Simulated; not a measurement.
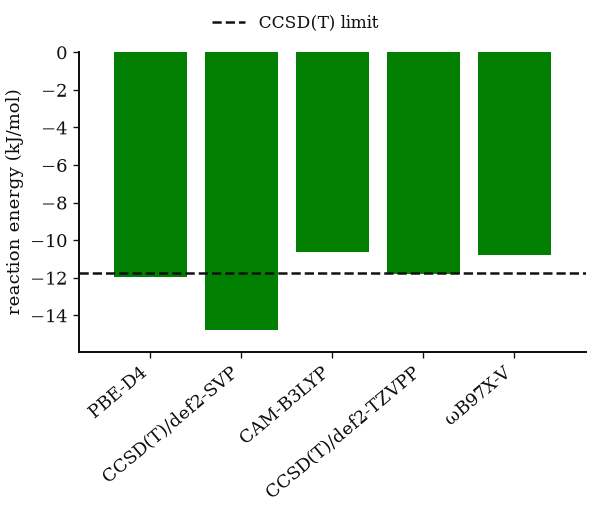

Electronic reaction energy of C₃H₉B (CBCC) + AlBH₄O (O[BH][AlH2]) → C₂H₈AlB (CC[BH][AlH2]) + CH₅BO (CBO) (SMILES in brackets) at several levels (functionals in def2-TZVPP unless a basis is named), isolated molecules at PBE0-D4 triple-zeta geometries, minima by their frequencies, no zero-point or thermal terms. The line is frozen-core CCSD(T) at the basis limit (MP2 extrapolated from triple and quadruple zeta, plus CCSD(T) less MP2 in a smaller set). No dispersion term is added to CAM-B3LYP. The distance of CCSD(T)/def2-SVP and CCSD(T)/def2-TZVPP to the limit includes basis error.

### What range do the values span, the line included?

From −14.8 kJ/mol (CCSD(T)/def2-SVP) to −10.7 kJ/mol (CAM-B3LYP).

### What do zero-point energy and temperature add?

Zero-point change −0.2 kJ/mol; at 298.15 K and 1 bar the CCSD(T) limit plus thermal terms gives an enthalpy of reaction of −12.0 and a free energy of −12.3 kJ/mol (harmonic PBE0-D4 modes, ideal gas).

Note: one conformer of each flexible molecule.
